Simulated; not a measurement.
Run report: CH$_{6}$FSi, molecular dynamics (part 1 of 5)

- system: CH$_{6}$FSi, multiplicity 2
- method: UKS PBE/def2-SVP

It belongs to a series of runs on one base structure; here: dynamics from the highest image of the converged band.

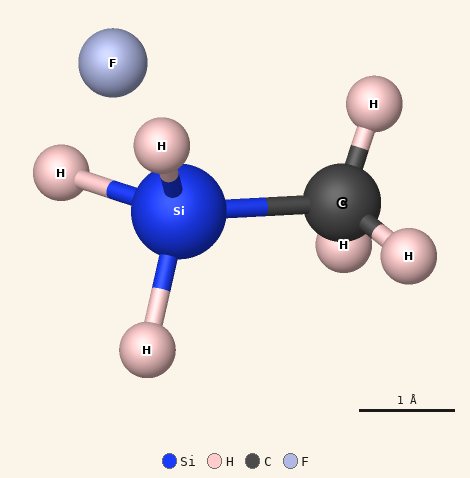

*The starting structure (ball-and-stick view, seen at a tilt).*

Bond lengths as drawn: C–H 1.11 Å, C–Si 1.88 Å and H–Si 1.50 to 1.70 Å.

Summary

```tsv
quantity	value
outcome	finished
mean temperature over the second half	861 K
trajectory	200 steps, 100 fs
ensemble	nve
temperature in the input	100.0 K
time step	0.5 fs
potential energy (last step)	−11714.0433 eV
mean-field energy (last step)	−11714.0433 eV
⟨S²⟩ (last step)	0.750
largest force (length of the vector) (last step)	2.133 eV/Å
hardware	2 threads of Arm Neoverse V1, 24 GiB of memory available, shared host
wall time	5.7 min (CPU time 11 min)
peak memory	0.17 GiB
```

So short a trajectory is not equilibrated.

The input
```yaml
crystal:
  periodic: [false, false, false]
  atoms:
    - { symbol: Si, position_ang: [0.056046, -0.003555, 0.099151] }
    - { symbol: H, position_ang: [-0.461045, -0.661349, 1.578336] }
    - { symbol: H, position_ang: [1.54996, 0.111695, 0.064803] }
    - { symbol: C, position_ang: [-0.873557, 1.529819, -0.458831] }
    - { symbol: H, position_ang: [-1.963309, 1.39855, -0.302147] }
    - { symbol: H, position_ang: [-0.54699, 2.422834, 0.108054] }
    - { symbol: H, position_ang: [-0.706701, 1.708211, -1.541261] }
    - { symbol: H, position_ang: [-0.325194, -1.14753, -0.835983] }
    - { symbol: F, position_ang: [-0.087113, 0.461224, 2.094276] }
magnetization:
  spin_polarized: true
  initial_magnetization: 1
basis:
  gaussian: { orbitals: def2-SVP }
hamiltonian:
  xc: pbe
md:
  timestep: 0.5
  n_steps: 200
  ensemble: nve
  temperature: 100.0
  initial_velocities: maxwell_boltzmann
  seed: 8251
```

Run as:
```bash
dft run input.yaml --threads 2 --pin off --max-ram 3072MiB --backend cpu --events-out ev --progress --plain --runs-dir out
```

The program's output
```
Engine: dft, aarch64-unknown-linux-gnu
Functional definition: PBE
  parameter kappa = 0.804
  parameter beta = 0.06672455060314922
  exchange = pbe_x(kappa = kappa, mu = beta*pi^2/3)
  correlation = pbe_c(beta = beta)
850 factors; their error is unknown
mean field evaluation 1: about -11706.4308 eV, gradient 3.8e1 eV
mean field evaluation 2: about -11694.9578 eV, gradient 5.9e1 eV
mean field evaluation 4: about -11713.1440 eV, gradient 6.5e0 eV
mean field evaluation 8: about -11713.3085 eV, gradient 4.8e-2 eV
mean field evaluation 16: about -11713.2562 eV, gradient 1.5e-5 eV
mean field -11713.25623077 eV, -430.4542269506 hartree, gradient 1.5e-5 eV, S^2 0.751516; 0 other end points of the search recorded, 0 dependent functions left out
the calculation of the forces begins
reference -11713.25626308 eV, -430.4542281381 hartree; 18, 17 occupied and 58, 59 virtual orbitals, 850 factors
md step     0: t =     0.00 fs  T =   100.0 K  F+E_penalty+E_count = -11713.25623077 eV  E_kin = 0.090482 eV  conserved = -11713.16574877 eV  (27 SCF iters)
these checks for a lower state are left out or cut short: starts, cluster_reference, orbital_swaps, neighbouring_geometries, increment
850 factors; their error is unknown
mean field -11713.25522291 eV, -430.4541899126 hartree, gradient 1.3e-5 eV, S^2 0.751518; 0 other end points of the search recorded, 0 dependent functions left out
the calculation of the forces begins
reference -11713.25525525 eV, -430.4541911010 hartree; 18, 17 occupied and 58, 59 virtual orbitals, 850 factors
md step     1: t =     0.50 fs  T =    98.9 K  F+E_penalty+E_count = -11713.25522291 eV  E_kin = 0.089484 eV  conserved = -11713.16573856 eV  (25 SCF iters)
[... from here on the SCF iterations and repeated set-up lines of each step are left out, up to the last step ...]
md step     2: t =     1.00 fs  T =    95.7 K  F+E_penalty+E_count = -11713.25232043 eV  E_kin = 0.086614 eV  conserved = -11713.16570693 eV  (25 SCF iters)
md step     3: t =     1.50 fs  T =    91.0 K  F+E_penalty+E_count = -11713.24803641 eV  E_kin = 0.082375 eV  conserved = -11713.16566152 eV  (25 SCF iters)
md step     4: t =     2.00 fs  T =    85.6 K  F+E_penalty+E_count = -11713.24309350 eV  E_kin = 0.077479 eV  conserved = -11713.16561476 eV  (25 SCF iters)
md step     5: t =     2.50 fs  T =    80.3 K  F+E_penalty+E_count = -11713.23823408 eV  E_kin = 0.072656 eV  conserved = -11713.16557794 eV  (25 SCF iters)
md step     6: t =     3.00 fs  T =    75.7 K  F+E_penalty+E_count = -11713.23404100 eV  E_kin = 0.068482 eV  conserved = -11713.16555918 eV  (25 SCF iters)
md step     7: t =     3.50 fs  T =    72.1 K  F+E_penalty+E_count = -11713.23081385 eV  E_kin = 0.065253 eV  conserved = -11713.16556040 eV  (25 SCF iters)
md step     8: t =     4.00 fs  T =    69.6 K  F+E_penalty+E_count = -11713.22853590 eV  E_kin = 0.062958 eV  conserved = -11713.16557774 eV  (25 SCF iters)
md step     9: t =     4.50 fs  T =    67.8 K  F+E_penalty+E_count = -11713.22693201 eV  E_kin = 0.061328 eV  conserved = -11713.16560373 eV  (25 SCF iters)
md step    10: t =     5.00 fs  T =    66.3 K  F+E_penalty+E_count = -11713.22559165 eV  E_kin = 0.059963 eV  conserved = -11713.16562870 eV  (25 SCF iters)
md step    11: t =     5.50 fs  T =    64.6 K  F+E_penalty+E_count = -11713.22411893 eV  E_kin = 0.058474 eV  conserved = -11713.16564452 eV  (25 SCF iters)
md step    12: t =     6.00 fs  T =    62.6 K  F+E_penalty+E_count = -11713.22226157 eV  E_kin = 0.056615 eV  conserved = -11713.16564655 eV  (25 SCF iters)
md step    13: t =     6.50 fs  T =    60.1 K  F+E_penalty+E_count = -11713.21998365 eV  E_kin = 0.054348 eV  conserved = -11713.16563546 eV  (25 SCF iters)
md step    14: t =     7.00 fs  T =    57.3 K  F+E_penalty+E_count = -11713.21745980 eV  E_kin = 0.051844 eV  conserved = -11713.16561569 eV  (24 SCF iters)
md step    15: t =     7.50 fs  T =    54.6 K  F+E_penalty+E_count = -11713.21499828 eV  E_kin = 0.049403 eV  conserved = -11713.16559503 eV  (24 SCF iters)
md step    16: t =     8.00 fs  T =    52.3 K  F+E_penalty+E_count = -11713.21291759 eV  E_kin = 0.047335 eV  conserved = -11713.16558217 eV  (24 SCF iters)
md step    17: t =     8.50 fs  T =    50.7 K  F+E_penalty+E_count = -11713.21142059 eV  E_kin = 0.045839 eV  conserved = -11713.16558147 eV  (24 SCF iters)
md step    18: t =     9.00 fs  T =    49.7 K  F+E_penalty+E_count = -11713.21052191 eV  E_kin = 0.044929 eV  conserved = -11713.16559265 eV  (24 SCF iters)
md step    19: t =     9.50 fs  T =    49.1 K  F+E_penalty+E_count = -11713.21005377 eV  E_kin = 0.044444 eV  conserved = -11713.16560971 eV  (24 SCF iters)
md step    20: t =    10.00 fs  T =    48.8 K  F+E_penalty+E_count = -11713.20975395 eV  E_kin = 0.044130 eV  conserved = -11713.16562437 eV  (25 SCF iters)
md step    21: t =    10.50 fs  T =    48.4 K  F+E_penalty+E_count = -11713.20939575 eV  E_kin = 0.043767 eV  conserved = -11713.16562894 eV  (28 SCF iters)
md step    22: t =    11.00 fs  T =    47.8 K  F+E_penalty+E_count = -11713.20890797 eV  E_kin = 0.043288 eV  conserved = -11713.16561966 eV  (25 SCF iters)
md step    23: t =    11.50 fs  T =    47.3 K  F+E_penalty+E_count = -11713.20843350 eV  E_kin = 0.042835 eV  conserved = -11713.16559837 eV  (25 SCF iters)
md step    24: t =    12.00 fs  T =    47.2 K  F+E_penalty+E_count = -11713.20830143 eV  E_kin = 0.042730 eV  conserved = -11713.16557193 eV  (25 SCF iters)
md step    25: t =    12.50 fs  T =    47.9 K  F+E_penalty+E_count = -11713.20892153 eV  E_kin = 0.043372 eV  conserved = -11713.16554970 eV  (25 SCF iters)
md step    26: t =    13.00 fs  T =    49.8 K  F+E_penalty+E_count = -11713.21063874 eV  E_kin = 0.045098 eV  conserved = -11713.16554031 eV  (25 SCF iters)
md step    27: t =    13.50 fs  T =    53.1 K  F+E_penalty+E_count = -11713.21359934 eV  E_kin = 0.048051 eV  conserved = -11713.16554831 eV  (25 SCF iters)
md step    28: t =    14.00 fs  T =    57.6 K  F+E_penalty+E_count = -11713.21767686 eV  E_kin = 0.052104 eV  conserved = -11713.16557307 eV  (25 SCF iters)
md step    29: t =    14.50 fs  T =    62.9 K  F+E_penalty+E_count = -11713.22248240 eV  E_kin = 0.056874 eV  conserved = -11713.16560859 eV  (25 SCF iters)
md step    30: t =    15.00 fs  T =    68.3 K  F+E_penalty+E_count = -11713.22745744 eV  E_kin = 0.061812 eV  conserved = -11713.16564560 eV  (25 SCF iters)
md step    31: t =    15.50 fs  T =    73.3 K  F+E_penalty+E_count = -11713.23201962 eV  E_kin = 0.066345 eV  conserved = -11713.16567419 eV  (25 SCF iters)
md step    32: t =    16.00 fs  T =    77.4 K  F+E_penalty+E_count = -11713.23571894 eV  E_kin = 0.070032 eV  conserved = -11713.16568662 eV  (25 SCF iters)
md step    33: t =    16.50 fs  T =    80.3 K  F+E_penalty+E_count = -11713.23836111 eV  E_kin = 0.072681 eV  conserved = -11713.16567962 eV  (30 SCF iters)
md step    34: t =    17.00 fs  T =    82.2 K  F+E_penalty+E_count = -11713.24006348 eV  E_kin = 0.074410 eV  conserved = -11713.16565378 eV  (31 SCF iters)
md step    35: t =    17.50 fs  T =    83.6 K  F+E_penalty+E_count = -11713.24123352 eV  E_kin = 0.075617 eV  conserved = -11713.16561613 eV  (31 SCF iters)
md step    36: t =    18.00 fs  T =    85.0 K  F+E_penalty+E_count = -11713.24246357 eV  E_kin = 0.076887 eV  conserved = -11713.16557644 eV  (26 SCF iters)
md step    37: t =    18.50 fs  T =    87.1 K  F+E_penalty+E_count = -11713.24437438 eV  E_kin = 0.078828 eV  conserved = -11713.16554610 eV  (26 SCF iters)
md step    38: t =    19.00 fs  T =    90.5 K  F+E_penalty+E_count = -11713.24744225 eV  E_kin = 0.081909 eV  conserved = -11713.16553350 eV  (25 SCF iters)
md step    39: t =    19.50 fs  T =    95.4 K  F+E_penalty+E_count = -11713.25186532 eV  E_kin = 0.086323 eV  conserved = -11713.16554212 eV  (25 SCF iters)
md step    40: t =    20.00 fs  T =   101.6 K  F+E_penalty+E_count = -11713.25750954 eV  E_kin = 0.091940 eV  conserved = -11713.16556905 eV  (31 SCF iters)
md step    41: t =    20.50 fs  T =   108.7 K  F+E_penalty+E_count = -11713.26395492 eV  E_kin = 0.098349 eV  conserved = -11713.16560583 eV  (31 SCF iters)
md step    42: t =    21.00 fs  T =   116.0 K  F+E_penalty+E_count = -11713.27062739 eV  E_kin = 0.104986 eV  conserved = -11713.16564142 eV  (28 SCF iters)
md step    43: t =    21.50 fs  T =   123.0 K  F+E_penalty+E_count = -11713.27697118 eV  E_kin = 0.111305 eV  conserved = -11713.16566586 eV  (31 SCF iters)
md step    44: t =    22.00 fs  T =   129.2 K  F+E_penalty+E_count = -11713.28260385 eV  E_kin = 0.116930 eV  conserved = -11713.16567358 eV  (31 SCF iters)
md step    45: t =    22.50 fs  T =   134.5 K  F+E_penalty+E_count = -11713.28740402 eV  E_kin = 0.121740 eV  conserved = -11713.16566428 eV  (31 SCF iters)
md step    46: t =    23.00 fs  T =   139.1 K  F+E_penalty+E_count = -11713.29151204 eV  E_kin = 0.125868 eV  conserved = -11713.16564416 eV  (32 SCF iters)
md step    47: t =    23.50 fs  T =   143.3 K  F+E_penalty+E_count = -11713.29524614 eV  E_kin = 0.129625 eV  conserved = -11713.16562065 eV  (31 SCF iters)
md step    48: t =    24.00 fs  T =   147.4 K  F+E_penalty+E_count = -11713.29898034 eV  E_kin = 0.133379 eV  conserved = -11713.16560158 eV  (31 SCF iters)
md step    49: t =    24.50 fs  T =   151.9 K  F+E_penalty+E_count = -11713.30302361 eV  E_kin = 0.137432 eV  conserved = -11713.16559124 eV  (31 SCF iters)
md step    50: t =    25.00 fs  T =   156.9 K  F+E_penalty+E_count = -11713.30754659 eV  E_kin = 0.141956 eV  conserved = -11713.16559037 eV  (31 SCF iters)
md step    51: t =    25.50 fs  T =   162.4 K  F+E_penalty+E_count = -11713.31257085 eV  E_kin = 0.146975 eV  conserved = -11713.16559596 eV  (31 SCF iters)
md step    52: t =    26.00 fs  T =   168.4 K  F+E_penalty+E_count = -11713.31801671 eV  E_kin = 0.152414 eV  conserved = -11713.16560254 eV  (30 SCF iters)
md step    53: t =    26.50 fs  T =   174.8 K  F+E_penalty+E_count = -11713.32378566 eV  E_kin = 0.158181 eV  conserved = -11713.16560498 eV  (31 SCF iters)
md step    54: t =    27.00 fs  T =   181.5 K  F+E_penalty+E_count = -11713.32984383 eV  E_kin = 0.164244 eV  conserved = -11713.16559944 eV  (31 SCF iters)
md step    55: t =    27.50 fs  T =   188.7 K  F+E_penalty+E_count = -11713.33628208 eV  E_kin = 0.170697 eV  conserved = -11713.16558486 eV  (31 SCF iters)
md step    56: t =    28.00 fs  T =   196.5 K  F+E_penalty+E_count = -11713.34333322 eV  E_kin = 0.177770 eV  conserved = -11713.16556331 eV  (31 SCF iters)
md step    57: t =    28.50 fs  T =   205.3 K  F+E_penalty+E_count = -11713.35133993 eV  E_kin = 0.185800 eV  conserved = -11713.16553945 eV  (31 SCF iters)
md step    58: t =    29.00 fs  T =   215.7 K  F+E_penalty+E_count = -11713.36067907 eV  E_kin = 0.195159 eV  conserved = -11713.16551993 eV  (31 SCF iters)
md step    59: t =    29.50 fs  T =   227.8 K  F+E_penalty+E_count = -11713.37165907 eV  E_kin = 0.206148 eV  conserved = -11713.16551074 eV  (31 SCF iters)
md step    60: t =    30.00 fs  T =   241.9 K  F+E_penalty+E_count = -11713.38442380 eV  E_kin = 0.218908 eV  conserved = -11713.16551557 eV  (31 SCF iters)
md step    61: t =    30.50 fs  T =   257.9 K  F+E_penalty+E_count = -11713.39889668 eV  E_kin = 0.233363 eV  conserved = -11713.16553369 eV  (29 SCF iters)
md step    62: t =    31.00 fs  T =   275.5 K  F+E_penalty+E_count = -11713.41479468 eV  E_kin = 0.249235 eV  conserved = -11713.16555963 eV  (31 SCF iters)
md step    63: t =    31.50 fs  T =   294.1 K  F+E_penalty+E_count = -11713.43171683 eV  E_kin = 0.266132 eV  conserved = -11713.16558502 eV  (31 SCF iters)
md step    64: t =    32.00 fs  T =   313.5 K  F+E_penalty+E_count = -11713.44928049 eV  E_kin = 0.283681 eV  conserved = -11713.16559978 eV  (31 SCF iters)
md step    65: t =    32.50 fs  T =   333.4 K  F+E_penalty+E_count = -11713.46726457 eV  E_kin = 0.301666 eV  conserved = -11713.16559860 eV  (31 SCF iters)
md step    66: t =    33.00 fs  T =   353.8 K  F+E_penalty+E_count = -11713.48569712 eV  E_kin = 0.320116 eV  conserved = -11713.16558144 eV  (31 SCF iters)
md step    67: t =    33.50 fs  T =   375.0 K  F+E_penalty+E_count = -11713.50485834 eV  E_kin = 0.339304 eV  conserved = -11713.16555438 eV  (31 SCF iters)
md step    68: t =    34.00 fs  T =   397.5 K  F+E_penalty+E_count = -11713.52519102 eV  E_kin = 0.359664 eV  conserved = -11713.16552688 eV  (31 SCF iters)
md step    69: t =    34.50 fs  T =   421.8 K  F+E_penalty+E_count = -11713.54715075 eV  E_kin = 0.381642 eV  conserved = -11713.16550923 eV  (30 SCF iters)
md step    70: t =    35.00 fs  T =   448.2 K  F+E_penalty+E_count = -11713.57104492 eV  E_kin = 0.405536 eV  conserved = -11713.16550901 eV  (30 SCF iters)
md step    71: t =    35.50 fs  T =   476.8 K  F+E_penalty+E_count = -11713.59691441 eV  E_kin = 0.431386 eV  conserved = -11713.16552862 eV  (30 SCF iters)
md step    72: t =    36.00 fs  T =   507.2 K  F+E_penalty+E_count = -11713.62449267 eV  E_kin = 0.458927 eV  conserved = -11713.16556562 eV  (30 SCF iters)
md step    73: t =    36.50 fs  T =   538.9 K  F+E_penalty+E_count = -11713.65324506 eV  E_kin = 0.487631 eV  conserved = -11713.16561379 eV  (30 SCF iters)
md step    74: t =    37.00 fs  T =   571.2 K  F+E_penalty+E_count = -11713.68246761 eV  E_kin = 0.516802 eV  conserved = -11713.16566546 eV  (30 SCF iters)
md step    75: t =    37.50 fs  T =   603.1 K  F+E_penalty+E_count = -11713.71140912 eV  E_kin = 0.545695 eV  conserved = -11713.16571380 eV  (30 SCF iters)
md step    76: t =    38.00 fs  T =   634.0 K  F+E_penalty+E_count = -11713.73938112 eV  E_kin = 0.573627 eV  conserved = -11713.16575444 eV  (30 SCF iters)
md step    77: t =    38.50 fs  T =   663.2 K  F+E_penalty+E_count = -11713.76582941 eV  E_kin = 0.600043 eV  conserved = -11713.16578627 eV  (30 SCF iters)
md step    78: t =    39.00 fs  T =   690.2 K  F+E_penalty+E_count = -11713.79035256 eV  E_kin = 0.624541 eV  conserved = -11713.16581108 eV  (30 SCF iters)
md step    79: t =    39.50 fs  T =   714.9 K  F+E_penalty+E_count = -11713.81266745 eV  E_kin = 0.646832 eV  conserved = -11713.16583515 eV  (30 SCF iters)
md step    80: t =    40.00 fs  T =   736.8 K  F+E_penalty+E_count = -11713.83252338 eV  E_kin = 0.666659 eV  conserved = -11713.16586468 eV  (30 SCF iters)
md step    81: t =    40.50 fs  T =   755.6 K  F+E_penalty+E_count = -11713.84959795 eV  E_kin = 0.683692 eV  conserved = -11713.16590559 eV  (29 SCF iters)
md step    82: t =    41.00 fs  T =   770.8 K  F+E_penalty+E_count = -11713.86340282 eV  E_kin = 0.697442 eV  conserved = -11713.16596055 eV  (30 SCF iters)
md step    83: t =    41.50 fs  T =   781.6 K  F+E_penalty+E_count = -11713.87324142 eV  E_kin = 0.707214 eV  conserved = -11713.16602712 eV  (30 SCF iters)
md step    84: t =    42.00 fs  T =   787.1 K  F+E_penalty+E_count = -11713.87824638 eV  E_kin = 0.712149 eV  conserved = -11713.16609701 eV  (30 SCF iters)
md step    85: t =    42.50 fs  T =   786.2 K  F+E_penalty+E_count = -11713.87750234 eV  E_kin = 0.711344 eV  conserved = -11713.16615842 eV  (30 SCF iters)
md step    86: t =    43.00 fs  T =   778.1 K  F+E_penalty+E_count = -11713.87022554 eV  E_kin = 0.704026 eV  conserved = -11713.16619962 eV  (30 SCF iters)
md step    87: t =    43.50 fs  T =   762.3 K  F+E_penalty+E_count = -11713.85594721 eV  E_kin = 0.689737 eV  conserved = -11713.16620990 eV  (30 SCF iters)
md step    88: t =    44.00 fs  T =   738.8 K  F+E_penalty+E_count = -11713.83465719 eV  E_kin = 0.668471 eV  conserved = -11713.16618644 eV  (30 SCF iters)
md step    89: t =    44.50 fs  T =   708.1 K  F+E_penalty+E_count = -11713.80685439 eV  E_kin = 0.640723 eV  conserved = -11713.16613125 eV  (30 SCF iters)
md step    90: t =    45.00 fs  T =   671.4 K  F+E_penalty+E_count = -11713.77350880 eV  E_kin = 0.607457 eV  conserved = -11713.16605132 eV  (30 SCF iters)
md step    91: t =    45.50 fs  T =   630.0 K  F+E_penalty+E_count = -11713.73595244 eV  E_kin = 0.569997 eV  conserved = -11713.16595566 eV  (30 SCF iters)
md step    92: t =    46.00 fs  T =   585.6 K  F+E_penalty+E_count = -11713.69574396 eV  E_kin = 0.529893 eV  conserved = -11713.16585078 eV  (30 SCF iters)
md step    93: t =    46.50 fs  T =   540.2 K  F+E_penalty+E_count = -11713.65455569 eV  E_kin = 0.488814 eV  conserved = -11713.16574208 eV  (30 SCF iters)
md step    94: t =    47.00 fs  T =   495.6 K  F+E_penalty+E_count = -11713.61409699 eV  E_kin = 0.448465 eV  conserved = -11713.16563227 eV  (30 SCF iters)
md step    95: t =    47.50 fs  T =   453.7 K  F+E_penalty+E_count = -11713.57607805 eV  E_kin = 0.410556 eV  conserved = -11713.16552245 eV  (30 SCF iters)
md step    96: t =    48.00 fs  T =   416.4 K  F+E_penalty+E_count = -11713.54219462 eV  E_kin = 0.376780 eV  conserved = -11713.16541479 eV  (30 SCF iters)
md step    97: t =    48.50 fs  T =   385.5 K  F+E_penalty+E_count = -11713.51410494 eV  E_kin = 0.348792 eV  conserved = -11713.16531273 eV  (30 SCF iters)
md step    98: t =    49.00 fs  T =   362.7 K  F+E_penalty+E_count = -11713.49338258 eV  E_kin = 0.328161 eV  conserved = -11713.16522206 eV  (30 SCF iters)
md step    99: t =    49.50 fs  T =   349.6 K  F+E_penalty+E_count = -11713.48143421 eV  E_kin = 0.316284 eV  conserved = -11713.16515020 eV  (30 SCF iters)
md step   100: t =    50.00 fs  T =   347.3 K  F+E_penalty+E_count = -11713.47938724 eV  E_kin = 0.314282 eV  conserved = -11713.16510567 eV  (30 SCF iters)
md step   101: t =    50.50 fs  T =   356.8 K  F+E_penalty+E_count = -11713.48795880 eV  E_kin = 0.322863 eV  conserved = -11713.16509623 eV  (28 SCF iters)
md step   102: t =    51.00 fs  T =   378.2 K  F+E_penalty+E_count = -11713.50732911 eV  E_kin = 0.342201 eV  conserved = -11713.16512779 eV  (30 SCF iters)
md step   103: t =    51.50 fs  T =   411.0 K  F+E_penalty+E_count = -11713.53704662 eV  E_kin = 0.371845 eV  conserved = -11713.16520204 eV  (30 SCF iters)
md step   104: t =    52.00 fs  T =   453.9 K  F+E_penalty+E_count = -11713.57599878 eV  E_kin = 0.410684 eV  conserved = -11713.16531483 eV  (30 SCF iters)
md step   105: t =    52.50 fs  T =   505.1 K  F+E_penalty+E_count = -11713.62247429 eV  E_kin = 0.457019 eV  conserved = -11713.16545547 eV  (30 SCF iters)
md step   106: t =    53.00 fs  T =   562.2 K  F+E_penalty+E_count = -11713.67432396 eV  E_kin = 0.508715 eV  conserved = -11713.16560854 eV  (30 SCF iters)
md step   107: t =    53.50 fs  T =   622.7 K  F+E_penalty+E_count = -11713.72919650 eV  E_kin = 0.563439 eV  conserved = -11713.16575700 eV  (30 SCF iters)
md step   108: t =    54.00 fs  T =   684.0 K  F+E_penalty+E_count = -11713.78480010 eV  E_kin = 0.618914 eV  conserved = -11713.16588620 eV  (30 SCF iters)
md step   109: t =    54.50 fs  T =   743.9 K  F+E_penalty+E_count = -11713.83912705 eV  E_kin = 0.673140 eV  conserved = -11713.16598687 eV  (30 SCF iters)
```
